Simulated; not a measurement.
# Counting the atoms in a cell of InGaAs₂

InGaAs₂, tetragonal, space group P4̄m2 (No. 115); a = 4.101 Å and c = 5.848 Å. The picture shows the structure after relaxing cell and atoms with LDA.

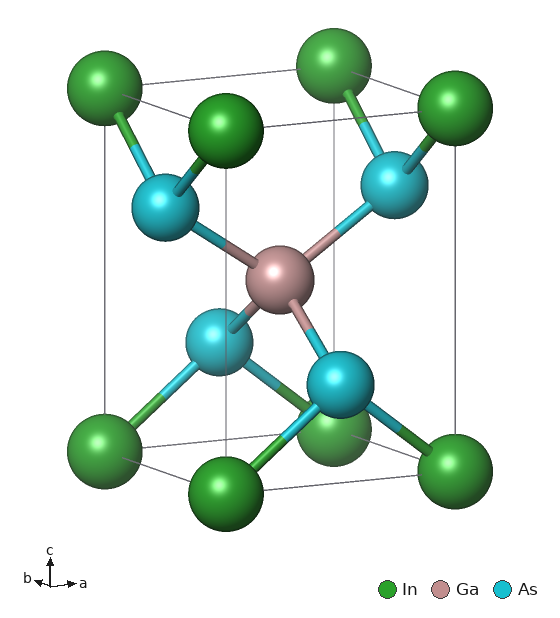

An atom on a face belongs half to this cell, one on an edge a quarter and one at a corner an eighth, since the neighbouring cells share it. That gives:

```
element        place  drawn  share of each  atoms
     In  at a corner      8            1/8      1
     Ga       inside      1              1      1
     As    on a face      4            1/2      2
```

So the cell holds 1 In, 1 Ga and 2 As, which is one formula unit of InGaAs₂.

Its volume is 98.37 Å³ and the atoms in it weigh 334.38 u, so the density is 334.38 × 1.6605 / 98.37 = 5.64 g/cm³.

This arrangement was built for the calculation; it isn't taken from a measured crystal.

Cost of the run (cell relaxation, LDA, InGaAs2, 8 atoms, k-mesh 6×6×6, cutoff 420 eV): 27 s of wall time on 4 threads of Arm Neoverse V2, shared host.
